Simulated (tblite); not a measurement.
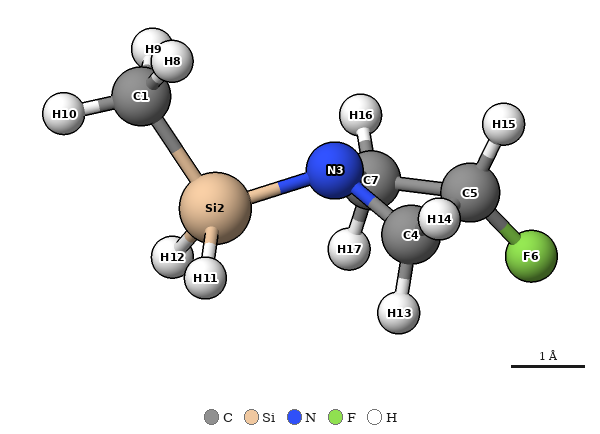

The structure as given in the input (ball-and-stick view, seen at a tilt; atoms are numbered from 1 in the order of the input).

**C$_{4}$H$_{10}$FNSi: geometry relaxation**

- system: C$_{4}$H$_{10}$FNSi
- method: GFN2-xTB geometry optimisation, gas phase (tblite 0.8.0)

It belongs to a series of runs on one base structure; here: constitutional isomer.

The input:
```
{"job": {"kind": "relax", "xc": "GFN2-xTB", "basis": "xTB"}, "charge": 0, "multiplicity": 1}
C      2.717700     0.245900     0.214300
Si     1.167900    -0.820000     0.150800
N     -0.164000     0.243200    -0.271000
C     -1.264100    -0.321600    -1.013200
C     -2.156500     0.691700    -0.302000
F     -3.422400     0.254200    -0.023100
C     -1.119800     0.528500     0.787200
H      2.838800     0.666200    -0.812500
H      2.511400     1.069000     0.944700
H      3.598200    -0.337700     0.543700
H      1.317000    -1.964000    -0.760500
H      1.025000    -1.418500     1.512600
H     -1.560800    -1.357400    -0.752600
H     -1.172800    -0.182300    -2.105600
H     -2.080200     1.649900    -0.879200
H     -0.879700     1.436100     1.374400
H     -1.362900    -0.371100     1.382100
```

The first line tells a small driver script what to run in tblite; the rest is the geometry in Å.

Launch command:
```bash
OMP_NUM_THREADS=1 python <driver script> task.json out
```

The program's output:
```
step      E/eV     max force
  0    -626.56688    1.888
  1    -626.74485    1.074
  2    -626.86813    0.648
  3    -626.93059    0.514
  4    -626.96874    0.486
  5    -627.00071    0.434
  6    -627.02508    0.373
  7    -627.04346    0.334
  8    -627.05679    0.266
  9    -627.06938    0.344
 10    -627.08448    0.371
 11    -627.10261    0.305
 12    -627.12010    0.250
 13    -627.13155    0.185
 14    -627.13778    0.208
 15    -627.14354    0.201
 16    -627.15027    0.167
 17    -627.15636    0.159
 18    -627.16125    0.159
 19    -627.16516    0.156
 20    -627.16846    0.165
 21    -627.17119    0.134
 22    -627.17299    0.083
 23    -627.17417    0.074
 24    -627.17518    0.074
 25    -627.17617    0.082
 26    -627.17708    0.063
 27    -627.17794    0.083
 28    -627.17876    0.082
 29    -627.17951    0.073
 30    -627.18021    0.060
 31    -627.18099    0.078
 32    -627.18204    0.104
 33    -627.18338    0.105
 34    -627.18466    0.084
 35    -627.18549    0.060
 36    -627.18601    0.066
 37    -627.18644    0.046
 38    -627.18683    0.040
 39    -627.18712    0.035
 40    -627.18741    0.047
 41    -627.18774    0.054
 42    -627.18809    0.048
 43    -627.18837    0.037
 44    -627.18861    0.047
 45    -627.18894    0.054
 46    -627.18946    0.060
 47    -627.19015    0.067
 48    -627.19082    0.074
 49    -627.19142    0.075
 50    -627.19213    0.068
 51    -627.19317    0.095
 52    -627.19458    0.113
 53    -627.19612    0.094
 54    -627.19747    0.112
 55    -627.19874    0.116
 56    -627.20030    0.108
 57    -627.20204    0.096
 58    -627.20357    0.081
 59    -627.20462    0.102
 60    -627.20548    0.110
 61    -627.20684    0.091
 62    -627.20890    0.082
 63    -627.21105    0.108
 64    -627.21434    0.141
 65    -627.21777    0.152
 66    -627.22113    0.105
 67    -627.22344    0.081
 68    -627.22461    0.111
 69    -627.22518    0.152
 70    -627.22589    0.179
 71    -627.22843    0.073
 72    -627.23002    0.084
 73    -627.23221    0.090
 74    -627.23300    0.065
 75    -627.23353    0.068
 76    -627.23426    0.063
 77    -627.23518    0.072
 78    -627.23681    0.094
 79    -627.23776    0.067
 80    -627.23829    0.057
 81    -627.23878    0.057
 82    -627.23925    0.061
 83    -627.23973    0.059
 84    -627.24027    0.057
 85    -627.24077    0.046
 86    -627.24126    0.059
 87    -627.24176    0.071
 88    -627.24238    0.065
 89    -627.24314    0.059
 90    -627.24387    0.053
 91    -627.24431    0.037
 92    -627.24454    0.040
 93    -627.24476    0.045
 94    -627.24511    0.047
 95    -627.24560    0.052
 96    -627.24615    0.056
 97    -627.24663    0.053
 98    -627.24703    0.043
 99    -627.24744    0.053
100    -627.24784    0.052
101    -627.24818    0.040
102    -627.24843    0.035
103    -627.24862    0.036
104    -627.24876    0.027
105    -627.24886    0.021
106    -627.24893    0.021
107    -627.24903    0.021
108    -627.24918    0.026
109    -627.24933    0.026
110    -627.24947    0.029
111    -627.24960    0.029
112    -627.24978    0.032
113    -627.25006    0.046
114    -627.25044    0.054
115    -627.25086    0.054
116    -627.25129    0.042
117    -627.25172    0.044
118    -627.25209    0.045
119    -627.25236    0.043
120    -627.25262    0.045
121    -627.25288    0.045
122    -627.25321    0.046
123    -627.25361    0.052
124    -627.25390    0.032
125    -627.25402    0.022
126    -627.25406    0.011
127    -627.25408    0.010
```

Trajectory as extended XYZ (Å, eV, eV/Å), 6 of the 128 frames kept, from step=0 to step=127:
```
17
Properties=species:S:1:pos:R:3:forces:R:3 step=0 energy=-626.56688
C     2.7177    0.2459    0.2143   -0.1740   0.5730  -0.0610
Si    1.1679   -0.8200    0.1508    0.3640  -0.3360   0.4430
N    -0.1640    0.2432   -0.2710    0.8690  -1.4420   0.7280
C    -1.2641   -0.3216   -1.0132   -0.6140   0.1010  -1.7830
C    -2.1565    0.6917   -0.3020    0.1000  -0.4860  -0.6600
F    -3.4224    0.2542   -0.0231   -0.1090   0.5960  -0.1360
C    -1.1198    0.5285    0.7872   -0.0140   1.5020   0.7330
H     2.8388    0.6662   -0.8125    0.3890  -0.1540   1.0510
H     2.5114    1.0690    0.9447    0.5540  -0.5750  -0.7720
H     3.5982   -0.3377    0.5437   -0.5700   0.6070  -0.4010
H     1.3170   -1.9640   -0.7605   -0.1640   0.1690  -0.0790
H     1.0250   -1.4185    1.5126   -0.1770   0.0880  -0.3020
H    -1.5608   -1.3574   -0.7526    0.2600   0.3520  -0.1790
H    -1.1728   -0.1823   -2.1056    0.0040  -0.3870   0.3030
H    -2.0802    1.6499   -0.8792   -0.7250  -0.5520   0.8740
H    -0.8797    1.4361    1.3744   -0.0760  -0.6410   0.0870
H    -1.3629   -0.3711    1.3821    0.0830   0.5870   0.1540
17
Properties=species:S:1:pos:R:3:forces:R:3 step=25 energy=-627.17617
C     2.7067    0.2559    0.2254   -0.0070   0.0260   0.0000
Si    1.2298   -0.9449    0.2361    0.0800   0.0150   0.0050
N    -0.2497   -0.1278   -0.0833    0.0470   0.0150  -0.0240
C    -1.2916   -0.3427   -1.0773   -0.0090  -0.0040   0.0030
C    -2.1744    0.6540   -0.3232   -0.0160  -0.0060  -0.0420
F    -3.4345    0.2134   -0.0138    0.0290  -0.0220   0.0330
C    -1.1466    0.5903    0.8085   -0.0350   0.0160  -0.0410
H     2.8722    0.6817   -0.7611   -0.0210  -0.0100   0.0030
H     2.5819    1.0853    0.9162   -0.0430  -0.0190   0.0220
H     3.6175   -0.2654    0.5095   -0.0410   0.0060  -0.0120
H     1.3886   -1.9143   -0.8508   -0.0510  -0.0160   0.0030
H     1.1805   -1.6060    1.5507   -0.0220  -0.0290  -0.0210
H    -1.7153   -1.3522   -1.0741    0.0210  -0.0120   0.0140
H    -1.0136   -0.0730   -2.0986    0.0300   0.0090   0.0430
H    -2.2919    1.6276   -0.8035    0.0090   0.0250   0.0200
H    -0.7633    1.5436    1.1792    0.0110  -0.0220  -0.0250
H    -1.5032   -0.0135    1.6502    0.0160   0.0270   0.0190
17
Properties=species:S:1:pos:R:3:forces:R:3 step=51 energy=-627.19317
C     2.6493    0.2490    0.2776    0.0020   0.0120  -0.0050
Si    1.2207   -1.0037    0.2257    0.0400   0.0540  -0.0230
N    -0.2081   -0.1098   -0.1181    0.0070   0.0180  -0.0600
C    -1.2711   -0.3465   -1.0830   -0.0940   0.0040  -0.0090
C    -2.1609    0.6328   -0.3118   -0.0060   0.0080  -0.0120
F    -3.3740    0.1338    0.0908    0.0630   0.0020  -0.0170
C    -1.0740    0.6562    0.7631   -0.0350   0.0430   0.0060
H     2.7616    0.7279   -0.6928    0.0150   0.0170   0.0440
H     2.4742    1.0328    1.0107    0.0080  -0.0320  -0.0120
H     3.5980   -0.2209    0.5194   -0.0440  -0.0280   0.0160
H     1.3671   -1.9278   -0.9016   -0.0060  -0.0030   0.0070
H     1.1225   -1.7443    1.4951    0.0170   0.0060  -0.0170
H    -1.6676   -1.3659   -1.0766   -0.0070  -0.0010  -0.0160
H    -1.0203   -0.0586   -2.1084    0.0130  -0.0310   0.0730
H    -2.3590    1.5901   -0.8001   -0.0190  -0.0340  -0.0260
H    -0.6917    1.6443    1.0308    0.0390  -0.0290   0.0060
H    -1.3738    0.1228    1.6693    0.0080  -0.0050   0.0450
17
Properties=species:S:1:pos:R:3:forces:R:3 step=76 energy=-627.23426
C     2.5549    0.2121    0.5564    0.0060   0.0030  -0.0260
Si    1.2079   -1.0117    0.0277   -0.0130   0.0080   0.0140
N    -0.1539   -0.0469   -0.3924   -0.0020  -0.0130   0.0060
C    -1.3816   -0.4439   -1.0759    0.0130   0.0070   0.0120
C    -2.1656    0.5706   -0.2407    0.0080   0.0130  -0.0200
F    -3.1347    0.0139    0.5543   -0.0260   0.0120   0.0050
C    -0.8588    0.8788    0.4893   -0.0280  -0.0200   0.0130
H     2.7065    0.9783   -0.1967    0.0200   0.0270  -0.0130
H     2.3038    0.7113    1.4887   -0.0060  -0.0180  -0.0200
H     3.5010   -0.2981    0.7038   -0.0070  -0.0090   0.0030
H     1.4955   -1.7748   -1.1872    0.0320   0.0410  -0.0260
H     0.9949   -1.9475    1.1472   -0.0360  -0.0510   0.0090
H    -1.6909   -1.4794   -0.9126    0.0010   0.0370   0.0500
H    -1.3632   -0.2431   -2.1504    0.0410  -0.0010   0.0210
H    -2.6339    1.4008   -0.7745   -0.0170  -0.0290  -0.0280
H    -0.5050    1.9092    0.4129    0.0030   0.0010  -0.0200
H    -0.8838    0.5824    1.5403    0.0090  -0.0060   0.0190
17
Properties=species:S:1:pos:R:3:forces:R:3 step=102 energy=-627.24843
C     2.5748    0.1977    0.5821   -0.0060   0.0250  -0.0130
Si    1.2259   -0.9816   -0.0290    0.0000  -0.0050   0.0060
N    -0.1686   -0.0340   -0.3660   -0.0120   0.0040  -0.0040
C    -1.3956   -0.4928   -1.0054    0.0030   0.0050  -0.0060
C    -2.1805    0.5837   -0.2544    0.0000  -0.0020  -0.0040
F    -3.1878    0.1024    0.5431    0.0120   0.0050  -0.0010
C    -0.8825    0.9118    0.4866   -0.0080  -0.0110   0.0000
H     2.7782    0.9803   -0.1430   -0.0070  -0.0090   0.0090
H     2.3058    0.6783    1.5188    0.0090  -0.0250  -0.0160
H     3.4979   -0.3501    0.7429   -0.0080   0.0240   0.0190
H     1.5488   -1.6029   -1.3171   -0.0050   0.0110   0.0070
H     1.0167   -2.0354    0.9841    0.0100  -0.0090  -0.0020
H    -1.6985   -1.5073   -0.7324   -0.0050   0.0170  -0.0080
H    -1.3756   -0.3989   -2.0935   -0.0170  -0.0150   0.0160
H    -2.6160    1.3827   -0.8592    0.0210  -0.0030   0.0070
H    -0.5307    1.9417    0.3879    0.0180  -0.0270   0.0120
H    -0.9194    0.6366    1.5446   -0.0040   0.0150  -0.0230
17
Properties=species:S:1:pos:R:3:forces:R:3 step=127 energy=-627.25408
C     2.5250    0.2257    0.5958    0.0000  -0.0010   0.0070
Si    1.2526   -1.0041   -0.0788    0.0000   0.0010  -0.0050
N    -0.1787   -0.0963   -0.3578   -0.0010   0.0030   0.0000
C    -1.4289   -0.5347   -0.9614    0.0070   0.0010   0.0020
C    -2.1511    0.6212   -0.2678    0.0000   0.0030   0.0060
F    -3.2111    0.2509    0.5188   -0.0040   0.0010   0.0030
C    -0.8480    0.8840    0.4890   -0.0010  -0.0050   0.0050
H     2.7065    1.0350   -0.1046   -0.0050   0.0000  -0.0010
H     2.2000    0.6674    1.5333    0.0000  -0.0010   0.0030
H     3.4723   -0.2704    0.7789    0.0020  -0.0020  -0.0050
H     1.6042   -1.5378   -1.3978    0.0000  -0.0010  -0.0010
H     1.1053   -2.1214    0.8754    0.0020   0.0040   0.0020
H    -1.7781   -1.5125   -0.6174    0.0020   0.0000   0.0010
H    -1.4199   -0.5174   -2.0526   -0.0010   0.0010  -0.0070
H    -2.5042    1.4277   -0.9139    0.0000   0.0000  -0.0070
H    -0.4365    1.8922    0.4071    0.0010  -0.0090  -0.0030
H    -0.9164    0.6024    1.5438   -0.0030   0.0050   0.0010
```

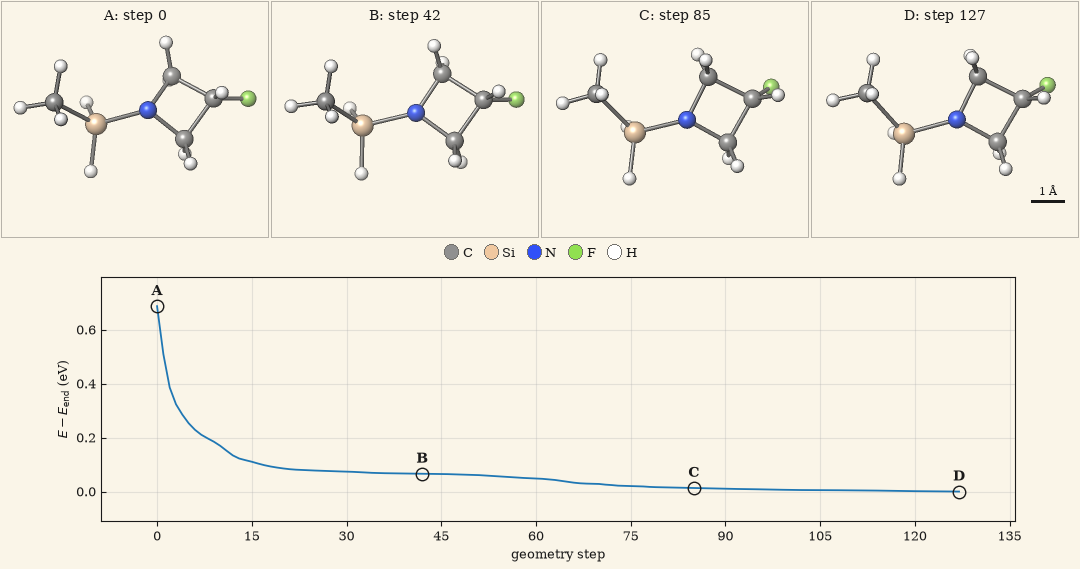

Frames of the relaxation (ball-and-stick view, seen at a tilt) above the curves, on which the letters mark them (steps are counted from 0).

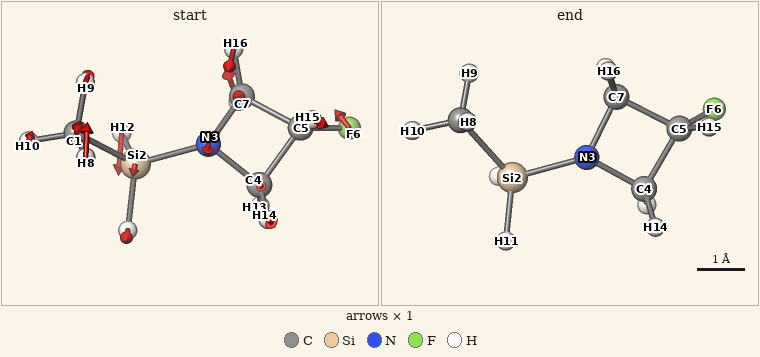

Before (left) and after (right) the relaxation, at one scale (ball-and-stick view, seen at a tilt). The red arrows give the displacements, at true length. Over 127 geometry steps the energy falls by 0.687 eV. The largest force component goes from 1.8 to 0.009 eV/Å. The atom that moves furthest after the best rigid fit is H16 (1.17 Å). Largest moves by element: H 1.17 Å, F 0.59 Å, C 0.55 Å, N 0.35 Å, Si 0.30 Å. Among the contacts that change: Si2–N3 1.756 → 1.718 Å, C1–H8 1.116 → 1.086 Å, C1–H10 1.107 → 1.085 Å, Si2–H12 1.494 → 1.477 Å. Among the angles that change: Si2–N3–C7 116.3° → 130.1°, Si2–N3–C4 117.7° → 128.6°, C4–C5–H15 106.7° → 116.3°. (Atoms are counted from 1 in the order of the input.)

Key numbers:

- outcome: converged
- total energy: −627.2541 eV
- hardware: 1 CPU thread, shared host
- wall time: 1.4 s
- peak memory: 0.18 GiB

Hardware used: one thread of Arm Neoverse N1. The machine was shared with other jobs.
